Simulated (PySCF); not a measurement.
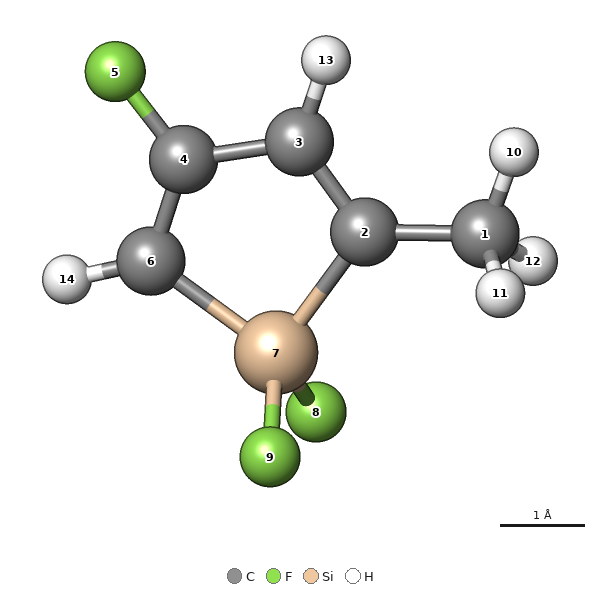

**Figure 1.** The structure (ball-and-stick view, seen at a tilt; atoms are numbered from 1 in the order of the input). Bond lengths as drawn: C–C 1.34 to 1.49 Å, C–F 1.34 Å, C–H 1.07 to 1.09 Å, C–Si 1.87 to 1.89 Å and F–Si 1.60 Å.

C₅H₅F₃Si: NMR shielding calculation

C₅H₅F₃Si, SMILES CC1=CC(F)=C[Si]1(F)F, computed with GIAO KT3/pcSseg-1 NMR shielding, non-relativistic, gas phase (PySCF 2.14.0).

The run did not end well. The geometry comes from this level: GFN2-xTB.

## What the program printed
```
final grid: 129640 points
cycle   1  E = -486.1285220823  dE =  1.534e+02  |g| = 1.974e+01  |ddm| = 1.744e+02
cycle   2  E = -455.6179640300  dE =  3.051e+01  |g| = 3.136e+01  |ddm| = 1.754e+02
cycle   3  E = -696.9095226178  dE = -2.413e+02  |g| = 1.701e+01  |ddm| = 2.309e+01
cycle   4  E = -758.9105425446  dE = -6.200e+01  |g| = 1.023e+01  |ddm| = 1.634e+01
cycle   5  E = -774.1316108933  dE = -1.522e+01  |g| = 6.822e+00  |ddm| = 3.881e+01
cycle   6  E = -757.6447314247  dE =  1.649e+01  |g| = 8.829e+00  |ddm| = 4.116e+01
cycle   7  E = -789.7516307755  dE = -3.211e+01  |g| = 2.678e+00  |ddm| = 2.873e+01
cycle   8  E = -786.1708714854  dE =  3.581e+00  |g| = 3.773e+00  |ddm| = 7.346e+00
SCF not converged, last energy = -786.1708714854
```

This output came from the following input.

## Input file
```
{"job": {"kind": "nmr", "xc": "KT3", "basis": "pcSseg-1", "pop": false, "scf": {"max_cycle": 8, "guess": "1e"}}, "charge": 0, "multiplicity": 1}
C     -1.970068    -0.635296    -0.440627
C     -0.562280    -0.266361    -0.135826
C      0.453728    -1.135407    -0.032458
C      1.753468    -0.546968     0.274552
F      2.797445    -1.380351     0.386624
C      1.847927     0.778746     0.428302
Si     0.130689     1.469677     0.174488
F     -0.071498     2.522245    -1.014909
F     -0.527551     2.271214     1.394234
H     -2.077382    -1.709830    -0.570741
H     -2.624137    -0.306308     0.365996
H     -2.298361    -0.130554    -1.348458
H      0.372664    -2.203350    -0.156711
H      2.774677     1.272072     0.653367
```

The first line tells a small driver script what to run in PySCF; the rest is the geometry in Å.

Launch command:
```bash
OMP_NUM_THREADS=1 python <driver script> task.json out
```

## What the run reported

| quantity | value |
| --- | --- |
| outcome | not converged |
| total energy | −786.170871 hartree |
| HOMO | −2.51 eV |
| LUMO | −1.77 eV |
| dipole moment | 59.98 D |
| hardware | 1 CPU thread, shared host |
| wall time | 30 s |
| peak memory | 0.61 GiB |

Some settings of this run were drawn to be unusual or wrong. The run did not converge. At least one of its steps failed, so the values that rest on that step are not results.

Hardware: one thread of Arm Neoverse N1. The machine was shared with other jobs.
